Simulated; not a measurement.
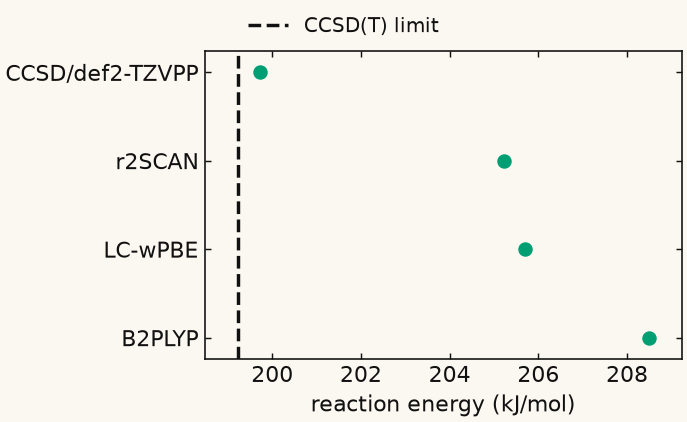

Electronic reaction energy of YH₃O₃ ([OH][Y]([OH])[OH]) + CH₄ (C) → CH₅O₂Y ([CH3][Y]([OH])[OH]) + H₂O (O) (SMILES in brackets) at several levels (functionals in def2-TZVPP unless a basis is named), isolated molecules at PBE0-D4 triple-zeta geometries, minima by their frequencies, no zero-point or thermal terms. The line is frozen-core CCSD(T) at the basis limit (MP2 extrapolated from triple and quadruple zeta, plus CCSD(T) less MP2 in a smaller set). B2PLYP holds a correlation term that converges slowly with the basis, so part of the distance to the limit is basis error. No dispersion term is added to B2PLYP. The distance of CCSD/def2-TZVPP to the limit includes basis error. Core potentials past Kr.

What range do the values span, the line included?

From 199.2 kJ/mol (CCSD(T) limit) to 208.5 kJ/mol (B2PLYP).

Which level comes closest to the line (CCSD(T) limit), and which misses most?

Closest CCSD/def2-TZVPP (199.7 kJ/mol), against 199.2 kJ/mol; farthest B2PLYP (208.5 kJ/mol).

Caveats: outer-core shells are correlated without core-valence functions, which makes the correlated values less sure.
